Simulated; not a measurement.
## Run report: MgO2, geometry relaxation (part 1 of 2)

- system: MgO2 (I4/mcm, 6 atoms in the cell)
- method: DFT PBEsol, scalar-relativistic, plane waves, PAW, no spin polarisation

The structure was built on a prototype by a generator; it need not be a known phase. Figures and captions count atoms from 1; the log counts them from 0 in places.

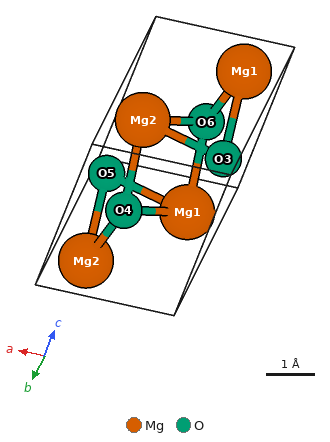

*The starting structure (ball-and-stick view of the cell of the calculation, seen at an oblique angle; atoms are numbered from 1 in the order of the input).*

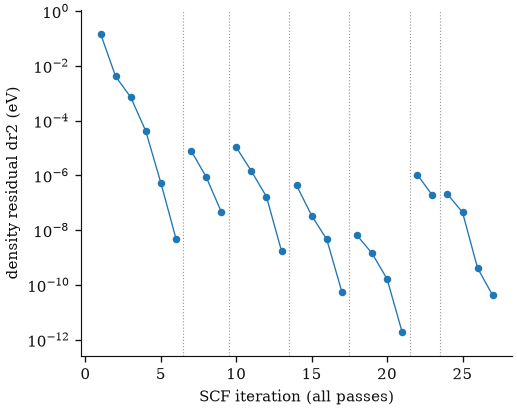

*Convergence of the self-consistent field: density residual dr2 against the SCF iteration. The dotted lines part the SCF passes of the relaxation: geometry steps, rejected trials and re-solves on a re-selected basis.*

The 7 passes take 2 to 6 iterations each, 27 in all.

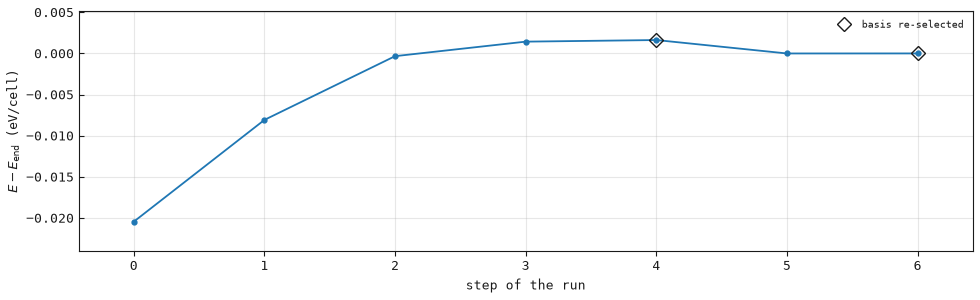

*Progress of the relaxation, step by step (the first geometry is step 0 here and step 1 in the log).*

No atom moves by more than 0.005 Å relative to the cell. The energy rises by 20.4 meV per cell of the calculation in 4 geometry steps. With the target pressure of 104 GPa, the enthalpy E + pV changes by −0.2 meV per cell of the calculation. The largest force component goes from 0.031 to under 0.0001 eV/Å. The pressure goes from 103.49 to 104.01 GPa. The basis was re-selected once at an unchanged geometry, which shifts the energy a little without any move. The energy change given includes the shifts at the re-selections in mid-walk, which come without any move. A last SCF at the same geometry on a re-selected plane-wave basis shifts the energy by +0.0 meV per cell of the calculation.

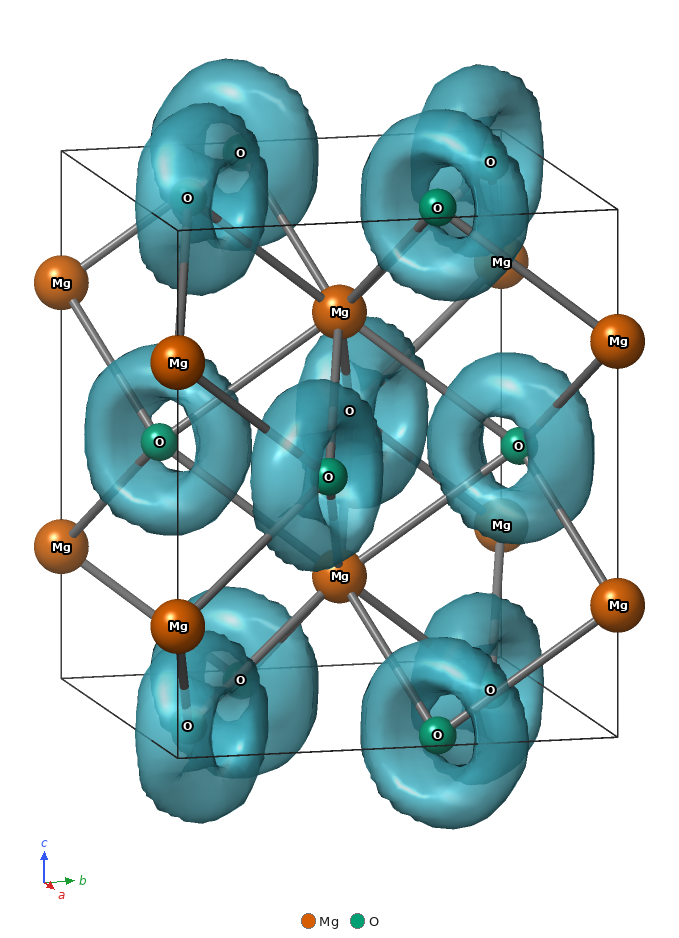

*Isosurface of the ELF at 0.8 (cyan), seen slightly off an axis. Only the valence region is drawn (cores and ρ < 0.01 e/Å³ removed). Sticks mark near contacts. The outline is the cell set on symmetry axes.*

Values along the shortest contacts: O–O (1.39 Å): the ELF peaks at about 0.75 between the atoms, which marks a covalent bond. Mg–O (1.96 Å): the ELF is about 0.35 at the midpoint. In a PAW calculation such maps are meaningful between the atoms, not at the nuclei.

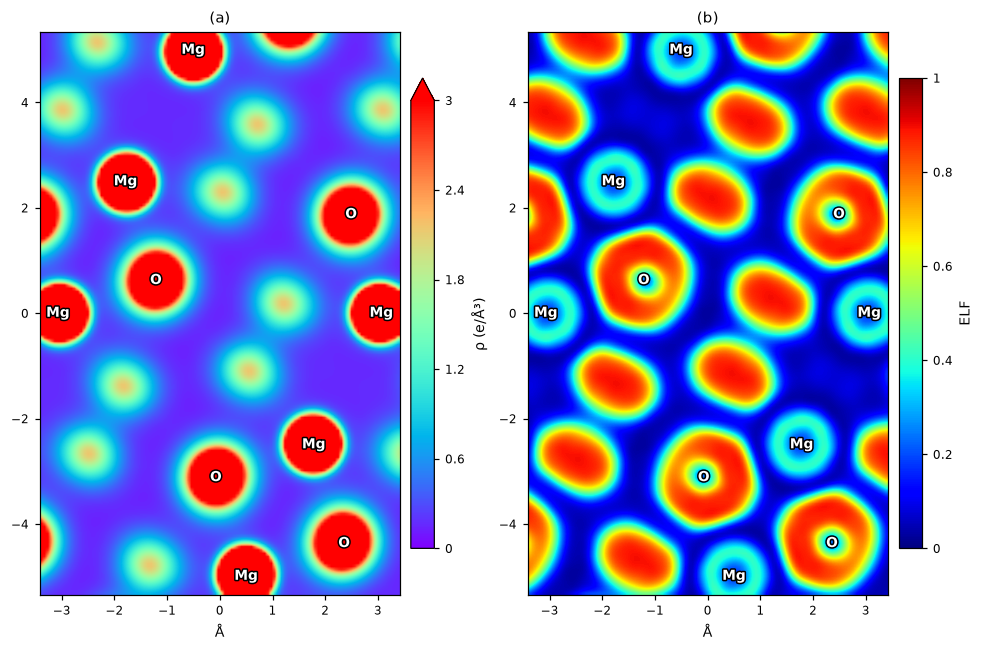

*(a) valence charge density (pseudo); (b) ELF on the (111) plane of the conventional cell.*

The plane passes through Mg and O nuclei. Mg–O (1.96 Å): ρ at the midpoint is about 0.47 e/Å³; the ELF is about 0.35 at the midpoint. Away from the nuclei the density in this plane falls to 0.13 e/Å³ at its lowest.

The input that produced these results follows, with the program's output.

Input file:
```yaml
crystal:
  lattice:
    - [-1.9862825273, 1.9862825273, 2.3393019541]
    - [1.9862825273, -1.9862825273, 2.3393019541]
    - [1.9862825273, 1.9862825273, -2.3393019541]
  atoms:
    - { symbol: Mg, position: [0.25, 0.25, 0.0] }
    - { symbol: Mg, position: [0.75, 0.75, 0.0] }
    - { symbol: O, position: [0.1235807332, 0.6235807332, 0.7471614665] }
    - { symbol: O, position: [0.6235807332, 0.8764192668, 0.5] }
    - { symbol: O, position: [0.8764192668, 0.3764192668, 0.2528385335] }
    - { symbol: O, position: [0.3764192668, 0.1235807332, 0.5] }
basis:
  ecutwfc: 420
kpoints:
  mp_grid: { grid: [8, 8, 8] }
hamiltonian:
  xc: pbesol
scf:
  occupations: { method: fixed }
output:
  forces: true
  stress: true
  eigenvalues: true
  write_density: true
  write_potential: true
  elf: true
  volumetric_format: npy
relax:
  adjacent_minimum: "off"
  f_tol: 0.002
  max_steps: 60
  cell: { stress_tol: 0.052, p_target: 104.0 }
```

Launch command:
```bash
dft run input.yaml --threads 2 --pin off --max-ram 5120MiB --backend cpu --events-out ev --progress --plain --runs-dir out
```

What the program printed:
```
Engine: dft, aarch64-unknown-linux-gnu
Pseudopotentials: kind: paw
Pseudopotential: Mg, paw, valence charge 10, recommended cutoff 420 eV (normal), Mg.paw
Pseudopotential: O, paw, valence charge 6, recommended cutoff 420 eV (normal), O.paw
Functional definition: PBEsol
  exchange = pbesol_x
  correlation = pbesol_c
Crystal: 6 atoms, lattice volume = 36.917 Å³
Basis set: ecut = 420 eV, 731 PW (Γ), exchange–correlation on 50×50×50 points (8 copies of the dense FFT grid, shifted against one another)
Bands: 28, of which v1, the nominal top of the filled ones, is band 22 counted from 1 (21 counted from 0)
Symmetry: 16 space group operations
Space group: I4/mcm (ITA 140), of the structure as read, at distance tolerance 3.3e-5 Å
k-points: 59 of 512
Non-local potential: Mg, projectors of the file, l = 0: 3, l = 1: 2, l = 2: 1
Non-local potential: O, projectors of the file, l = 0: 2, l = 1: 2, l = 2: 1
PAW form: soft (Blöchl's): semilocal exchange-correlation on the pseudo side does not see the compensation charge
PAW frozen core: Mg, regenerated for the run's functional, and the local potential with it (the file was generated under x = pbe(κ = 0.804, μ = 0.2195149727645171), c = pbe(β = 0.06672455060314922))
PAW frozen core: O, regenerated for the run's functional, and the local potential with it (the file was generated under x = pbe(κ = 0.804, μ = 0.2195149727645171), c = pbe(β = 0.06672455060314922))
PAW one-centre angular grid: Mg, 110 points (default); XC on 64 Gauss nodes
PAW one-centre angular grid: O, 110 points (default); XC on 64 Gauss nodes
Initial density: superposition of atomic densities (neutral atoms: chi_scale 0, normalization atom), corrected by the library's trained network
Initial wavefunctions: pseudopotential atomic-orbital guess
Functional: x = pbesol(κ = 0.804, μ = 0.12345679012345678), c = pbesol(β = 0.046)
SCF iter   1: F=—  HF=-6063.117218 eV  |F-HF|=—  |Δ(HF+E_count)|=         —  Δρ=2.56e-2  dr2=1.49e-1  ethr=1.77e-3  ⟨swp⟩=4.8  Hψ=6442  notcnv=0  defer=234
preconditioner: auto → none  [insulator: Δε(μ)=3.885 eV  Ē_g=19.457 eV  n_scr=14 (ndim 8)  ℏωp=32.3 eV  f_vac=0.000  ε∞_Penn≈3.8]
SCF iter   2: F=—  HF=-6063.067205 eV  |F-HF|=—  |Δ(HF+E_count)|=   5.00e-2  Δρ=5.00e-3  dr2=4.09e-3  ethr=3.39e-4  ⟨swp⟩=2.0  Hψ=2858  notcnv=0  defer=236
SCF iter   3: F=—  HF=-6063.066048 eV  |F-HF|=—  |Δ(HF+E_count)|=   1.16e-3  Δρ=2.22e-3  dr2=7.13e-4  ethr=9.30e-6  ⟨swp⟩=3.1  Hψ=2846  notcnv=0  defer=236
SCF iter   4: F=—  HF=-6063.066085 eV  |F-HF|=—  |Δ(HF+E_count)|=   3.74e-5  Δρ=5.45e-4  dr2=4.13e-5  ethr=1.62e-6  ⟨swp⟩=2.0  Hψ=2782  notcnv=0  defer=236
SCF iter   5: F=—  HF=-6063.066101 eV  |F-HF|=—  |Δ(HF+E_count)|=   1.65e-5  Δρ=6.47e-5  dr2=5.27e-7  ethr=9.40e-8  ⟨swp⟩=2.5  Hψ=2863  notcnv=0  defer=98
SCF iter   6: F=-6063.066102 eV  HF=-6063.066102 eV  |F-HF|=2.09e-9  |Δ(HF+E_count)|=   3.57e-7  Δρ=5.90e-6  dr2=4.93e-9  ethr=2.27e-10  ⟨swp⟩=12.9  Hψ=12524  notcnv=0
SCF 1 converged in 6 iterations: F = -6063.066102 eV  dr2 = 4.93e-9
  greatest PAW one-centre occupation: 1.001 electrons in one spin orbital (limit 2), on the Mg atom at site 1 (counted from 0), in its partial waves of l = 1
relax step   1: F+E_penalty+E_count = -6063.06610184 eV  Δ(F+E_penalty+E_count) = +0.000e0 eV  max|allowed force component| = 3.077e-2 eV/Å  Δτ_max = 0.0000 Å  P = +103.488 GPa  Ω = 36.917 Å³  (6 SCF iters, dr2 threshold 1.00e-7 eV, accepted)
Crystal: 6 atoms, lattice volume = 36.898 Å³
Initial density: handed on by an earlier stage of this run
Initial wavefunctions: those handed on with the density
iter 1 solved again at ethr=1.82e-8 eV; its pass at ethr=3.10e-3 eV (dr2=8.02e-6 eV) is discarded
SCF iter   1: F=—  HF=-6063.053726 eV  |F-HF|=—  |Δ(HF+E_count)|=         —  Δρ=3.10e-4  dr2=8.02e-6  ethr=1.82e-8  ⟨swp⟩=2.1  Hψ=6938  notcnv=0  defer=96
preconditioner: auto → none  [insulator: Δε(μ)=3.935 eV  Ē_g=19.549 eV  n_scr=14 (ndim 8)  ℏωp=32.3 eV  f_vac=0.000  ε∞_Penn≈3.7]
SCF iter   2: F=—  HF=-6063.053733 eV  |F-HF|=—  |Δ(HF+E_count)|=   6.62e-6  Δρ=1.25e-4  dr2=8.80e-7  ethr=1.82e-8  ⟨swp⟩=2.5  Hψ=2268  notcnv=0  defer=96
SCF iter   3: F=-6063.053733 eV  HF=-6063.053733 eV  |F-HF|=6.52e-9  |Δ(HF+E_count)|=   7.50e-8  Δρ=2.91e-5  dr2=4.75e-8  ethr=1.36e-9  ⟨swp⟩=11.2  Hψ=11828  notcnv=0
SCF 2 converged in 3 iterations: F = -6063.053733 eV  dr2 = 4.75e-8
relax step   2: F+E_penalty+E_count = -6063.05373290 eV  Δ(F+E_penalty+E_count) = +1.237e-2 eV  max|allowed force component| = 1.928e-2 eV/Å  Δτ_max = 0.0004 Å  P = +103.801 GPa  Ω = 36.898 Å³  energy of the carried Pulay correction = +1.653e-4 eV  (3 SCF iters, dr2 threshold 6.00e-7 eV, accepted)
Crystal: 6 atoms, lattice volume = 36.886 Å³
iter 1 solved again at ethr=2.27e-8 eV; its pass at ethr=3.10e-3 eV (dr2=1.00e-5 eV) is discarded
SCF iter   1: F=—  HF=-6063.045977 eV  |F-HF|=—  |Δ(HF+E_count)|=         —  Δρ=4.02e-4  dr2=1.05e-5  ethr=2.27e-8  ⟨swp⟩=2.6  Hψ=6812  notcnv=0  defer=96
preconditioner: auto → none  [insulator: Δε(μ)=3.923 eV  Ē_g=19.548 eV  n_scr=14 (ndim 8)  ℏωp=32.4 eV  f_vac=0.000  ε∞_Penn≈3.7]
SCF iter   2: F=—  HF=-6063.045984 eV  |F-HF|=—  |Δ(HF+E_count)|=   7.10e-6  Δρ=1.68e-4  dr2=1.43e-6  ethr=2.27e-8  ⟨swp⟩=2.0  Hψ=2140  notcnv=0  defer=96
SCF iter   3: F=—  HF=-6063.045984 eV  |F-HF|=—  |Δ(HF+E_count)|=   1.71e-7  Δρ=5.54e-5  dr2=1.67e-7  ethr=3.25e-9  ⟨swp⟩=2.4  Hψ=2110  notcnv=0  defer=96
SCF iter   4: F=-6063.045984 eV  HF=-6063.045984 eV  |F-HF|=8.64e-10  |Δ(HF+E_count)|=   2.21e-8  Δρ=5.37e-6  dr2=1.72e-9  ethr=3.30e-10  ⟨swp⟩=11.0  Hψ=11657  notcnv=0
SCF 3 converged in 4 iterations: F = -6063.045984 eV  dr2 = 1.72e-9
relax step   3: F+E_penalty+E_count = -6063.04598418 eV  Δ(F+E_penalty+E_count) = +7.749e-3 eV  max|allowed force component| = 3.705e-3 eV/Å  Δτ_max = 0.0005 Å  P = +103.962 GPa  Ω = 36.886 Å³  energy of the carried Pulay correction = +2.683e-4 eV  (4 SCF iters, dr2 threshold 1.45e-7 eV, accepted)
Crystal: 6 atoms, lattice volume = 36.883 Å³
iter 1 solved again at ethr=1.08e-9 eV; its pass at ethr=3.10e-3 eV (dr2=4.75e-7 eV) is discarded
SCF iter   1: F=—  HF=-6063.044212 eV  |F-HF|=—  |Δ(HF+E_count)|=         —  Δρ=5.91e-5  dr2=4.27e-7  ethr=1.08e-9  ⟨swp⟩=2.0  Hψ=6062  notcnv=0
preconditioner: auto → none  [insulator: Δε(μ)=3.925 eV  Ē_g=19.550 eV  n_scr=14 (ndim 8)  ℏωp=32.4 eV  f_vac=0.000  ε∞_Penn≈3.7]
SCF iter   2: F=—  HF=-6063.044221 eV  |F-HF|=—  |Δ(HF+E_count)|=   8.62e-6  Δρ=2.01e-5  dr2=3.36e-8  ethr=9.70e-10  ⟨swp⟩=2.0  Hψ=2358  notcnv=0
SCF iter   3: F=—  HF=-6063.044221 eV  |F-HF|=—  |Δ(HF+E_count)|=   3.81e-9  Δρ=8.91e-6  dr2=4.59e-9  ethr=7.63e-11  ⟨swp⟩=2.5  Hψ=2314  notcnv=0
SCF iter   4: F=-6063.044221 eV  HF=-6063.044221 eV  |F-HF|=3.00e-11  |Δ(HF+E_count)|=  4.07e-10  Δρ=1.04e-6  dr2=5.58e-11  ethr=1.95e-12  ⟨swp⟩=8.7  Hψ=9444  notcnv=0
SCF 4 converged in 4 iterations: F = -6063.044221 eV  dr2 = 5.58e-11
relax step   4: F+E_penalty+E_count = -6063.04422063 eV  Δ(F+E_penalty+E_count) = +1.764e-3 eV  max|allowed force component| = 6.790e-4 eV/Å  Δτ_max = 0.0001 Å  P = +104.012 GPa  Ω = 36.883 Å³  energy of the carried Pulay correction = +2.916e-4 eV  (4 SCF iters, accepted)
Initial wavefunctions: pseudopotential atomic-orbital guess (no wavefunctions were taken with the density)
iter 1 solved again at ethr=3.08e-8 eV; its pass at ethr=3.10e-3 eV (dr2=1.36e-5 eV) is discarded
```

Time and hardware: the PBEsol cell relaxation behind this (6 atoms in its input) took 8.9 s of wall time on 2 threads of Arm Neoverse V2, with a peak memory of 0.34 GiB. The host was shared, so the time is rough. The program was a development build.
